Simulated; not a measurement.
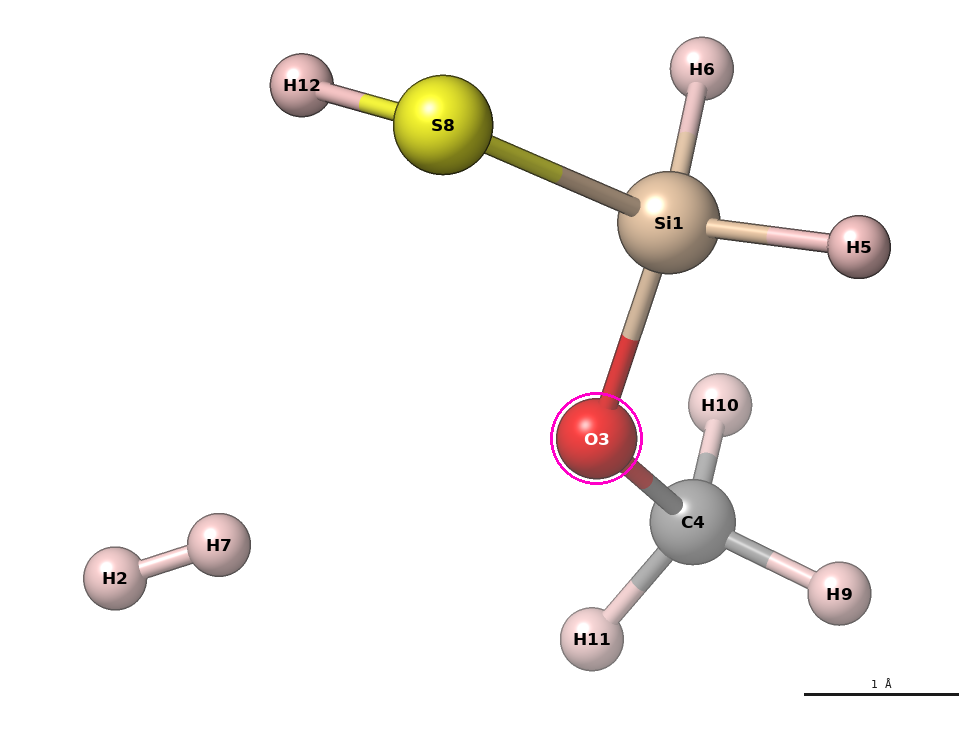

Orthographic view. Distant atoms are faded towards the background colour. The computed structure is the end point of a PBE0-D4/def2-TZVP optimisation.

### Which atoms are bonded to the circled atom?

The circled atom is O3; it is bonded to Si1, C4.

### Which atom is nearest the viewer?

S8, 2.2 Å in front of the mean position.

### What is the shortest path along bonds from the circled atom to H12?

O3–Si1–S8–H12, 3 bonds; through space the two are 3.21 Å apart.

### Which two atoms are farthest apart in space?

H2 and H5, 5.64 Å.

The PBE0-D4/def2-TZVP run behind this (12 atoms in its input) took 2.4 min of wall time on 4 threads (processor not recorded). The program was a development build.
